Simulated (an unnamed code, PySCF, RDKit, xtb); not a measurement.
# CH12OSi4: ranking a sample of isomers, part 2 of 3

Which of a sample of isomers of CH12OSi4 is the most stable in the gas at 298.15 K, and what are its properties? The sample is small against all isomers, and the most stable one of this formula need not be in it.

xtb, the unnamed code and PySCF; isolated molecules. The steps go on from the part before.

### Step 5. Third filter: density-functional geometries

4 candidates are relaxed at r2SCAN-D4/def2-SVP (chosen among the lowest in one piece, one conformer a pattern). The first, c677c:

input.yaml reads:

```yaml
crystal:
  periodic: [false, false, false]
  atoms:
    - {symbol: C, position_ang: [1.821796, -0.435255, 1.536788]}
    - {symbol: O, position_ang: [-0.609450, 0.825959, 0.621154]}
    - {symbol: Si, position_ang: [-2.124558, 0.352143, 0.913465]}
    - {symbol: Si, position_ang: [1.001956, 0.962499, 0.549522]}
    - {symbol: Si, position_ang: [1.401948, -0.342712, 3.388907]}
    - {symbol: Si, position_ang: [1.460129, -2.145906, 0.789812]}
    - {symbol: H, position_ang: [-2.102712, -0.855412, 1.740065]}
    - {symbol: H, position_ang: [-2.766083, 1.465345, 1.610861]}
    - {symbol: H, position_ang: [-2.725993, 0.092869, -0.393597]}
    - {symbol: H, position_ang: [1.335479, 0.897990, -0.875308]}
    - {symbol: H, position_ang: [1.303668, 2.282104, 1.109158]}
    - {symbol: H, position_ang: [2.900628, -0.275618, 1.450108]}
    - {symbol: H, position_ang: [-0.024166, -0.571386, 3.628684]}
    - {symbol: H, position_ang: [1.774472, 0.971931, 3.926445]}
    - {symbol: H, position_ang: [2.170116, -1.361535, 4.116122]}
    - {symbol: H, position_ang: [0.038272, -2.482480, 0.881922]}
    - {symbol: H, position_ang: [1.870817, -2.178922, -0.619575]}
    - {symbol: H, position_ang: [2.232909, -3.167093, 1.508691]}
basis:
  gaussian: {orbitals: def2-SVP}
hamiltonian: {xc: r2scan, dispersion: d4}
scf: {lower_state_search: "off"}
relax: {f_tol: 0.006}
```

Launch:

```console
$ dft run input.yaml --threads 4 --pin off --max-ram 7830MiB --events-out events.jsonl --progress --plain --runs-dir runs
```

The program printed:

```text
Warning: RAYON_NUM_THREADS=4 ignored (pool sized by the plan → 4); use --threads N
The last accepted step is kept in runs//last_step.txt (removed where the run ends without a failure and the disk answers)
Functional definition: r2SCAN
  name "r2SCAN"
  parameter k0 = 0.174
  parameter k1 = 0.065
  parameter a1 = 4.9479
  exchange = r2scan_x(k0 = k0, k1 = k1, a1 = a1)
  correlation = r2scan_c
these checks for a lower state are left out or cut short: stability, starts, cluster_reference, orbital_swaps, neighbouring_geometries, increment
1781 factors; their error is unknown
mean field evaluation 1: about -34766.1308 eV, gradient 6.6e1 eV
mean field evaluation 2: about -34746.3763 eV, gradient 1.1e2 eV
mean field evaluation 4: about -34774.9885 eV, gradient 8.6e0 eV
mean field evaluation 8: about -34775.1607 eV, gradient 3.7e-1 eV
mean field evaluation 16: about -34775.0226 eV, gradient 8.4e-5 eV
mean field -34775.02260751 eV, -1277.9585094689 hartree, gradient 7.7e-6 eV, S^2 0.000000; 0 other end points of the search recorded, 0 dependent functions left out
the calculation of the forces begins
reference -34775.02262187 eV, -1277.9585099969 hartree; 41, 41 occupied and 119, 119 virtual orbitals, 1781 factors
relax step   1: F+E_penalty+E_count = -34775.16999667 eV  Δ(F+E_penalty+E_count) = +0.000e0 eV  max|allowed force component| = 7.816e-1 eV/Å  Δτ_max = 0.0000 Å  (18 SCF iters, accepted)
these checks for a lower state are left out or cut short: stability, starts, cluster_reference, orbital_swaps, neighbouring_geometries, increment
1781 factors; their error is unknown
mean field -34775.21615921 eV, -1277.9656223629 hartree, gradient 1.3e-6 eV, S^2 0.000000; 0 other end points of the search recorded, 0 dependent functions left out
the calculation of the forces begins
reference -34775.21617374 eV, -1277.9656228968 hartree; 41, 41 occupied and 119, 119 virtual orbitals, 1781 factors
relax step   2: F+E_penalty+E_count = -34775.36249964 eV  Δ(F+E_penalty+E_count) = -1.925e-1 eV  max|allowed force component| = 5.724e-1 eV/Å  Δτ_max = 0.1108 Å  (18 SCF iters, accepted)
these checks for a lower state are left out or cut short: stability, starts, cluster_reference, orbital_swaps, neighbouring_geometries, increment
1781 factors; their error is unknown
mean field evaluation 32: about -34775.2333 eV, gradient 2.0e-1 eV
mean field -34775.23335812 eV, -1277.9662544112 hartree, gradient 1.3e-6 eV, S^2 0.000000; 0 other end points of the search recorded, 0 dependent functions left out
the calculation of the forces begins
reference -34775.23337268 eV, -1277.9662549462 hartree; 41, 41 occupied and 119, 119 virtual orbitals, 1781 factors
relax step   3: F+E_penalty+E_count = -34775.37955414 eV  Δ(F+E_penalty+E_count) = -1.705e-2 eV  max|allowed force component| = 1.821e-1 eV/Å  Δτ_max = 0.0266 Å  (20 SCF iters, accepted)
[... from here on, the SCF cycles and remarks between the steps are left out ...]
relax step   4: F+E_penalty+E_count = -34775.38045460 eV  Δ(F+E_penalty+E_count) = -9.005e-4 eV  max|allowed force component| = 2.197e-2 eV/Å  Δτ_max = 0.0069 Å  (21 SCF iters, accepted)
relax step   5: F+E_penalty+E_count = -34775.38136005 eV  Δ(F+E_penalty+E_count) = -9.054e-4 eV  max|allowed force component| = 1.976e-2 eV/Å  Δτ_max = 0.0381 Å  (20 SCF iters, accepted)
relax step   6: F+E_penalty+E_count = -34775.38228771 eV  Δ(F+E_penalty+E_count) = -9.277e-4 eV  max|allowed force component| = 1.621e-1 eV/Å  Δτ_max = 0.1528 Å  (18 SCF iters, accepted)
relax step   7: F+E_penalty+E_count = -34775.38276261 eV  Δ(F+E_penalty+E_count) = -4.749e-4 eV  max|allowed force component| = 5.883e-2 eV/Å  Δτ_max = 0.0343 Å  (20 SCF iters, accepted)
relax step   8: F+E_penalty+E_count = -34775.38290429 eV  Δ(F+E_penalty+E_count) = -1.417e-4 eV  max|allowed force component| = 2.239e-2 eV/Å  Δτ_max = 0.0085 Å  (13 SCF iters, accepted)
relax step   9: F+E_penalty+E_count = -34775.38421055 eV  Δ(F+E_penalty+E_count) = -1.306e-3 eV  max|allowed force component| = 2.840e-2 eV/Å  Δτ_max = 0.0764 Å  (19 SCF iters, accepted)
relax step  10: F+E_penalty+E_count = -34775.38432593 eV  Δ(F+E_penalty+E_count) = -1.154e-4 eV  max|allowed force component| = 4.798e-2 eV/Å  Δτ_max = 0.0208 Å  (20 SCF iters, accepted)
relax step  11: F+E_penalty+E_count = -34775.38450736 eV  Δ(F+E_penalty+E_count) = -1.814e-4 eV  max|allowed force component| = 4.284e-2 eV/Å  Δτ_max = 0.0050 Å  (13 SCF iters, accepted)
relax step  12: F+E_penalty+E_count = -34775.38664841 eV  Δ(F+E_penalty+E_count) = -2.141e-3 eV  max|allowed force component| = 1.392e-1 eV/Å  Δτ_max = 0.1045 Å  (19 SCF iters, accepted)
relax step  13: F+E_penalty+E_count = -34775.38838198 eV  Δ(F+E_penalty+E_count) = -1.734e-3 eV  max|allowed force component| = 2.074e-1 eV/Å  Δτ_max = 0.0639 Å  (19 SCF iters, accepted)
relax step  14: F+E_penalty+E_count = -34775.39255554 eV  Δ(F+E_penalty+E_count) = -4.174e-3 eV  max|allowed force component| = 1.588e-1 eV/Å  Δτ_max = 0.0635 Å  (19 SCF iters, accepted)
relax step  15: F+E_penalty+E_count = -34775.39648835 eV  Δ(F+E_penalty+E_count) = -3.933e-3 eV  max|allowed force component| = 1.590e-1 eV/Å  Δτ_max = 0.0952 Å  (18 SCF iters, accepted)
relax step  16: F+E_penalty+E_count = -34775.39847561 eV  Δ(F+E_penalty+E_count) = -1.987e-3 eV  max|allowed force component| = 2.875e-1 eV/Å  Δτ_max = 0.1239 Å  (19 SCF iters, accepted)
relax step  17: F+E_penalty+E_count = -34775.41249245 eV  Δ(F+E_penalty+E_count) = -1.402e-2 eV  max|allowed force component| = 4.196e-2 eV/Å  Δτ_max = 0.0815 Å  (19 SCF iters, accepted)
relax step  18: F+E_penalty+E_count = -34775.41395494 eV  Δ(F+E_penalty+E_count) = -1.462e-3 eV  max|allowed force component| = 1.491e-2 eV/Å  Δτ_max = 0.0485 Å  (19 SCF iters, accepted)
relax step  19: F+E_penalty+E_count = -34775.41422826 eV  Δ(F+E_penalty+E_count) = -2.733e-4 eV  max|allowed force component| = 4.928e-2 eV/Å  Δτ_max = 0.0636 Å  (19 SCF iters, accepted)
relax step  20: F+E_penalty+E_count = -34775.41447802 eV  Δ(F+E_penalty+E_count) = -2.498e-4 eV  max|allowed force component| = 2.980e-2 eV/Å  Δτ_max = 0.0073 Å  (14 SCF iters, accepted)
relax step  21: F+E_penalty+E_count = -34775.41459574 eV  Δ(F+E_penalty+E_count) = -1.177e-4 eV  max|allowed force component| = 1.181e-2 eV/Å  Δτ_max = 0.0078 Å  (14 SCF iters, accepted)
relax step  22: F+E_penalty+E_count = -34775.41462452 eV  Δ(F+E_penalty+E_count) = -2.878e-5 eV  max|allowed force component| = 1.052e-2 eV/Å  Δτ_max = 0.0102 Å  (13 SCF iters, accepted)
relax step  23: F+E_penalty+E_count = -34775.41464570 eV  Δ(F+E_penalty+E_count) = -2.118e-5 eV  max|allowed force component| = 1.384e-2 eV/Å  Δτ_max = 0.0113 Å  (14 SCF iters, accepted)
relax step  24: F+E_penalty+E_count = -34775.41467557 eV  Δ(F+E_penalty+E_count) = -2.987e-5 eV  max|allowed force component| = 1.276e-2 eV/Å  Δτ_max = 0.0117 Å  (13 SCF iters, accepted)
relax step  25: F+E_penalty+E_count = -34775.41471560 eV  Δ(F+E_penalty+E_count) = -4.003e-5 eV  max|allowed force component| = 1.221e-2 eV/Å  Δτ_max = 0.0241 Å  (20 SCF iters, accepted)
these checks for a lower state are left out or cut short: stability, starts, cluster_reference, orbital_swaps, neighbouring_geometries, increment
1781 factors; their error is unknown
mean field -34775.26823528 eV, -1277.9675361231 hartree, gradient 1.4e-6 eV, S^2 0.000000; 0 other end points of the search recorded, 0 dependent functions left out
the calculation of the forces begins
reference -34775.26824964 eV, -1277.9675366508 hartree; 41, 41 occupied and 119, 119 virtual orbitals, 1781 factors
relax step  26: F+E_penalty+E_count = -34775.41472189 eV  Δ(F+E_penalty+E_count) = -6.289e-6 eV  max|allowed force component| = 3.677e-3 eV/Å  Δτ_max = 0.0055 Å  (13 SCF iters, accepted)
Total energy: -34775.41473625 eV, -1277.9729199345 hartree
Atom 0 at     1.877018    -0.431840     1.516231 Å, force    -0.003327    -0.000036     0.002607 eV/Å
Atom 1 at    -0.599396     0.978219     1.190869 Å, force    -0.000939    -0.001899    -0.000561 eV/Å
Atom 2 at    -2.162655     0.454287     0.991737 Å, force     0.002111     0.002553    -0.000614 eV/Å
Atom 3 at     0.959853     0.937260     0.618858 Å, force    -0.000893    -0.000690    -0.002615 eV/Å
Atom 4 at     1.460144    -0.411951     3.362418 Å, force    -0.001443     0.000014     0.000130 eV/Å
Atom 5 at     1.529598    -2.119724     0.745509 Å, force    -0.000620     0.001070    -0.002808 eV/Å
Atom 6 at    -2.437345    -0.683494     1.916125 Å, force    -0.000551     0.000509    -0.000217 eV/Å
Atom 7 at    -3.090402     1.577581     1.303291 Å, force     0.000317    -0.001566    -0.000183 eV/Å
Atom 8 at    -2.379452     0.006079    -0.417618 Å, force     0.000091    -0.000028     0.001926 eV/Å
Atom 9 at     0.940497     0.694647    -0.858669 Å, force    -0.000160     0.000447    -0.000262 eV/Å
Atom 10 at     1.596640     2.256107     0.896706 Å, force    -0.000062    -0.001560     0.001232 eV/Å
Atom 11 at     2.962366    -0.229982     1.421536 Å, force     0.003677     0.000513    -0.000682 eV/Å
Atom 12 at     0.126601    -1.042603     3.595103 Å, force     0.000282    -0.000829     0.000186 eV/Å
Atom 13 at     1.432215     0.986019     3.891364 Å, force     0.001257    -0.000453     0.000215 eV/Å
Atom 14 at     2.488071    -1.189319     4.119143 Å, force    -0.000331     0.000956     0.000294 eV/Å
Atom 15 at     0.053575    -2.274896     0.552850 Å, force     0.000353     0.000439     0.000350 eV/Å
Atom 16 at     2.196028    -2.239653    -0.586376 Å, force     0.000233    -0.000541     0.000314 eV/Å
Atom 17 at     2.005876    -3.232216     1.624146 Å, force     0.000005     0.001098     0.000687 eV/Å
Dipole moment:     0.125588    -0.010732    -0.082215 e Å
Checks for a lower state left out: stability, starts, cluster_reference, orbital_swaps, neighbouring_geometries, increment
```

Run time: 82 s. Hardware: 4 threads of Arm Neoverse V2, shared host; peak memory 0.24 GiB.

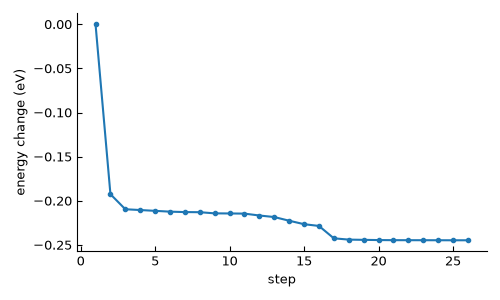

Energy along the run, all evaluated steps.

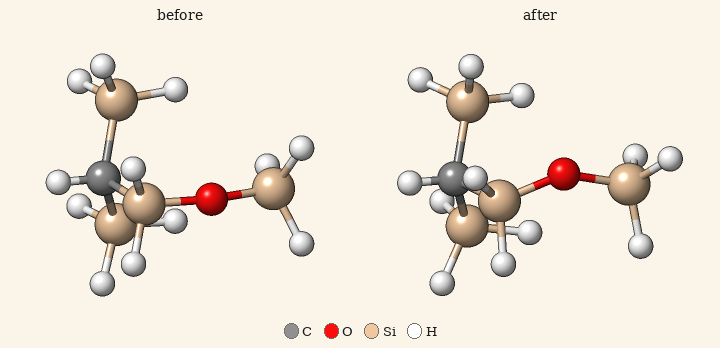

Before and after, at one scale.

After the run. Some bond lengths: O2–Si3 1.661 Å, C1–Si4 1.876 Å, O2–Si4 1.661 Å, C1–Si5 1.893 Å, C1–Si6 1.888 Å, Si3–H7 1.491 Å, Si3–H8 1.490 Å, Si3–H9 1.495 Å, Si4–H10 1.497 Å, Si4–H11 1.491 Å, C1–H12 1.108 Å, Si5–H13 1.493 Å, Si5–H14 1.495 Å, Si5–H15 1.495 Å, Si6–H16 1.497 Å, Si6–H17 1.494 Å. Some angles: Si3–O2–Si4 146.6°, C1–Si4–O2 108.2°, Si4–C1–Si5 110.6°, Si4–C1–Si6 111.5°, Si5–C1–Si6 111.5°, O2–Si3–H7 109.9°, O2–Si3–H8 108.9°, O2–Si3–H9 110.1°, C1–Si4–H10 111.1°, C1–Si4–H11 110.3°.

### Step 6. The relaxed candidates

| label | spin | r2SCAN-D4/def2-SVP (kcal/mol) | r2SCAN-D4/def2-SVP, relaxed (kcal/mol) | time |
| --- | --- | --- | --- | --- |
| c677c | singlet | 0.0 | 0.0 | 82 s |
| c871a | singlet | 4.5 | 2.1 | 44 s |
| c998c | singlet | 3.7 | 2.2 | 72 s |
| c798d | singlet | 3.7 | 2.6 | 1.8 min |

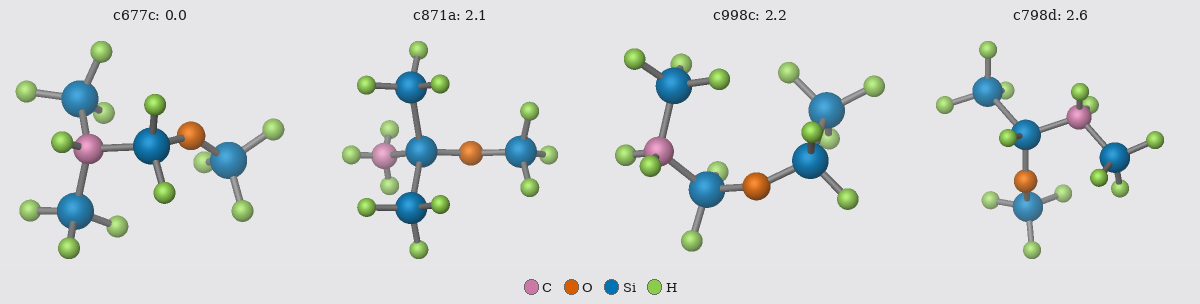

The relaxed structures, with energies at r2SCAN-D4/def2-SVP in kcal/mol.

### Step 7. Harmonic analysis of the finalists

The lowest few in one piece go on as finalists. In this search the thermal terms come from GFN2-xTB at its own nearest minimum. The first, c677c:

start.xyz reads:

```xyz
18
c677c
C      1.877018    -0.431840     1.516231
O     -0.599396     0.978219     1.190869
Si    -2.162655     0.454287     0.991737
Si     0.959853     0.937260     0.618858
Si     1.460144    -0.411951     3.362418
Si     1.529598    -2.119724     0.745509
H     -2.437345    -0.683494     1.916125
H     -3.090402     1.577581     1.303291
H     -2.379452     0.006079    -0.417618
H      0.940497     0.694647    -0.858669
H      1.596640     2.256107     0.896706
H      2.962366    -0.229982     1.421536
H      0.126601    -1.042603     3.595103
H      1.432215     0.986019     3.891364
H      2.488071    -1.189319     4.119143
H      0.053575    -2.274896     0.552850
H      2.196028    -2.239653    -0.586376
H      2.005876    -3.232216     1.624146
```

Launch:

```console
$ xtb start.xyz --gfn 2 --ohess tight
```

The program printed, cut to the lines that bear on the results:

```text
[...]
         ::                     SUMMARY                     ::
         :::::::::::::::::::::::::::::::::::::::::::::::::::::
         :: total energy             -19.348606982798 Eh    ::
         :: gradient norm              0.000153617741 Eh/a0 ::
         :: HOMO-LUMO gap              5.070818071977 eV    ::
         ::.................................................::
         :: SCC energy               -19.529531325571 Eh    ::
         :: -> isotropic ES            0.071018289636 Eh    ::
         :: -> anisotropic ES          0.005226453056 Eh    ::
         :: -> anisotropic XC          0.005895520100 Eh    ::
         :: -> dispersion             -0.017530968226 Eh    ::
         :: repulsion energy           0.180924342773 Eh    ::
         :: add. restraining           0.000000000000 Eh    ::
         :: total charge              -0.000000000000 e     ::
         :::::::::::::::::::::::::::::::::::::::::::::::::::::
[...]
          | TOTAL ENERGY              -19.348606982807 Eh   |
          | TOTAL ENTHALPY            -19.225609090880 Eh   |
          | TOTAL FREE ENERGY         -19.278146625341 Eh   |
          | GRADIENT NORM               0.000153638561 Eh/α |
[...]
```

### Step 8. Zero-point energy and free-energy terms

As xtb prints them, at 298.15 K, with its own treatment of low modes:

| label | SMILES | spin | lowest mode (cm⁻¹) | zero-point (kcal/mol) | G − E (kcal/mol) |
| --- | --- | --- | --- | --- | --- |
| c677c | [SiH3]O[SiH2]C([SiH3])[SiH3] | singlet | 46 | 68.6 | 44.2 |
| c871a | C[Si]([SiH3])([SiH3])O[SiH3] | singlet | 21i | 70.4 | 45.1 |
| c998c | [SiH3]C[SiH2]O[SiH2][SiH3] | singlet | 3i | 69.9 | 44.8 |
| c798d | [SiH3]C[Si@@H]([SiH3])O[SiH3] | singlet | 30 | 69.6 | 44.5 |

c998c, c871a keep an imaginary mode, a small one that points to a nearly free motion; the harmonic terms are rough for it.

### Step 9. The final energy

Single points at CCSD(T)/def2-SVP + MP2/def2-TZVPP - MP2/def2-SVP on the refined geometries decide the order.

c677c, CCSD(T)/def2-SVP:

input.yaml reads:

```yaml
crystal:
  periodic: [false, false, false]
  atoms:
    - {symbol: C, position_ang: [1.877018, -0.431840, 1.516231]}
    - {symbol: O, position_ang: [-0.599396, 0.978219, 1.190869]}
    - {symbol: Si, position_ang: [-2.162655, 0.454287, 0.991737]}
    - {symbol: Si, position_ang: [0.959853, 0.937260, 0.618858]}
    - {symbol: Si, position_ang: [1.460144, -0.411951, 3.362418]}
    - {symbol: Si, position_ang: [1.529598, -2.119724, 0.745509]}
    - {symbol: H, position_ang: [-2.437345, -0.683494, 1.916125]}
    - {symbol: H, position_ang: [-3.090402, 1.577581, 1.303291]}
    - {symbol: H, position_ang: [-2.379452, 0.006079, -0.417618]}
    - {symbol: H, position_ang: [0.940497, 0.694647, -0.858669]}
    - {symbol: H, position_ang: [1.596640, 2.256107, 0.896706]}
    - {symbol: H, position_ang: [2.962366, -0.229982, 1.421536]}
    - {symbol: H, position_ang: [0.126601, -1.042603, 3.595103]}
    - {symbol: H, position_ang: [1.432215, 0.986019, 3.891364]}
    - {symbol: H, position_ang: [2.488071, -1.189319, 4.119143]}
    - {symbol: H, position_ang: [0.053575, -2.274896, 0.552850]}
    - {symbol: H, position_ang: [2.196028, -2.239653, -0.586376]}
    - {symbol: H, position_ang: [2.005876, -3.232216, 1.624146]}
basis:
  gaussian:
    orbitals: def2-SVP
magnetization:
  spin_polarized: false
correlation:
  method: ccsd_t
  frozen_orbitals: {Si: 5, O: 1, H: 0, C: 1}
```

Launch:

```console
$ dft run input.yaml --threads 4 --pin off --max-ram 7830MiB --events-out events.jsonl --progress --plain --runs-dir runs
```

The program printed, cut to the lines that bear on the results:

```text
Warning: RAYON_NUM_THREADS=4 ignored (pool sized by the plan → 4); use --threads N
Functional definition: HF
  name "HF"
[...]
1551 factors; integrals over basis functions are off by at most 1.2e-3 eV
[...]
mean field -34696.92230158 eV, -1275.0883761646 hartree, gradient 1.9e-6 eV, S^2 0.000000; 0 other end points of the search recorded, 0 dependent functions left out
22 core orbitals not correlated: weight in the atoms' cores, before any rotation towards them, 1.000 or more for the frozen orbitals, at most 0.000 for the correlated occupied ones
reference -34696.92230158 eV, -1275.0883761646 hartree; 19, 19 occupied and 119, 119 virtual orbitals, 1551 factors
second order -19.89059221 eV of doubles, -0.00000000 eV of singles
cycle   1  -21.55596499 eV  change    -1.7e0 eV  update   1.2e-1
[...]
cycle   8  -22.43689618 eV  change    1.6e-5 eV  update   3.5e-5
perturbative correction -0.58737839 eV, -0.0215857576 hartree
Total energy: -34719.94657615 eV, -1275.9345026484 hartree
```

Wall time 30 s (4 threads of Arm Neoverse V2, shared host); peak memory 1.3 GiB.

### Step 10. c677c at MP2/def2-TZVPP

input.yaml, as its differences from that of step 9:

```diff
@@ -22,8 +22,3 @@
 basis:
-  gaussian:
-    orbitals: def2-SVP
-magnetization:
-  spin_polarized: false
-correlation:
-  method: ccsd_t
-  frozen_orbitals: {Si: 5, O: 1, H: 0, C: 1}
+  gaussian: {orbitals: def2-TZVPP}
+correlation: {method: mp2, frozen_orbitals: {Si: 5, O: 1, H: 0, C: 1}}
```

Launch:

```console
$ dft run input.yaml --threads 4 --pin off --max-ram 7830MiB --events-out events.jsonl --progress --plain --runs-dir runs
```

The program printed, cut to the lines that bear on the results:

```text
Warning: RAYON_NUM_THREADS=4 ignored (pool sized by the plan → 4); use --threads N
[... 2 set-up lines as earlier in the session ...]
[...]
2261 factors; integrals over basis functions are off by at most 9.4e-4 eV
[...]
mean field -34712.12948561 eV, -1275.6472298697 hartree, gradient 7.6e-6 eV, S^2 0.000000; 0 other end points of the search recorded, 0 dependent functions left out
22 core orbitals not correlated: weight in the atoms' cores, before any rotation towards them, 1.000 or more for the frozen orbitals, at most 0.000 for the correlated occupied ones
reference -34712.12948561 eV, -1275.6472298697 hartree; 19, 19 occupied and 357, 357 virtual orbitals, 2261 factors
second order -25.01712811 eV of doubles, -0.00000000 eV of singles
Total energy: -34737.14661372 eV, -1276.5665923706 hartree
```

It took 12 s on 4 threads of Arm Neoverse V2, shared host; peak memory 1.6 GiB.

### Step 11. c871a at CCSD(T)/def2-SVP

input.yaml reads:

```yaml
basis:
  gaussian:
    orbitals: def2-SVP
crystal:
  periodic: [false, false, false]
  atoms:
    - {symbol: C, position_ang: [-0.972134, -0.916067, 2.698315]}
    - {symbol: O, position_ang: [1.086978, -0.532249, 0.736893]}
    - {symbol: Si, position_ang: [-0.294839, 0.198101, 1.351373]}
    - {symbol: Si, position_ang: [-1.873597, 0.471374, -0.378437]}
    - {symbol: Si, position_ang: [0.258372, 2.318607, 2.221330]}
    - {symbol: Si, position_ang: [2.273244, -0.295067, -0.401352]}
    - {symbol: H, position_ang: [-1.885830, -0.488530, 3.141911]}
    - {symbol: H, position_ang: [-0.228344, -1.049496, 3.500413]}
    - {symbol: H, position_ang: [-1.218102, -1.909966, 2.290828]}
    - {symbol: H, position_ang: [-3.123666, 1.086451, 0.171064]}
    - {symbol: H, position_ang: [-2.228185, -0.843701, -1.000678]}
    - {symbol: H, position_ang: [-1.343213, 1.371591, -1.449752]}
    - {symbol: H, position_ang: [1.294446, 2.209565, 3.296953]}
    - {symbol: H, position_ang: [0.787433, 3.215991, 1.146974]}
    - {symbol: H, position_ang: [-0.962926, 2.959553, 2.804883]}
    - {symbol: H, position_ang: [3.025216, 0.965151, -0.116899]}
    - {symbol: H, position_ang: [3.207436, -1.452842, -0.351232]}
    - {symbol: H, position_ang: [1.674010, -0.196679, -1.767281]}
correlation:
  method: ccsd_t
  frozen_orbitals: {Si: 5, O: 1, H: 0, C: 1}
```

Launch:

```console
$ dft run input.yaml --threads 4 --pin off --max-ram 7830MiB --events-out events.jsonl --progress --plain --runs-dir runs
```

The program printed, cut to the lines that bear on the results:

```text
Warning: RAYON_NUM_THREADS=4 ignored (pool sized by the plan → 4); use --threads N
[... 2 set-up lines as earlier in the session ...]
[...]
1560 factors; integrals over basis functions are off by at most 1.2e-3 eV
[...]
mean field -34696.58175128 eV, -1275.0758611718 hartree, gradient 1.7e-6 eV, S^2 0.000000; 0 other end points of the search recorded, 0 dependent functions left out
22 core orbitals not correlated: weight in the atoms' cores, before any rotation towards them, 1.000 or more for the frozen orbitals, at most 0.000 for the correlated occupied ones
reference -34696.58175128 eV, -1275.0758611718 hartree; 19, 19 occupied and 119, 119 virtual orbitals, 1560 factors
second order -19.87248461 eV of doubles, -0.00000000 eV of singles
cycle   1  -21.63217181 eV  change    -1.8e0 eV  update   1.2e-1
[...]
cycle   8  -22.52136931 eV  change    2.0e-5 eV  update   4.3e-5
perturbative correction -0.59753384 eV, -0.0219589637 hartree
Total energy: -34719.70065444 eV, -1275.9254651922 hartree
```

Wall time 29 s (4 threads of Arm Neoverse V2, shared host); peak memory 1.3 GiB.

(Continued in part 3 of 3.)
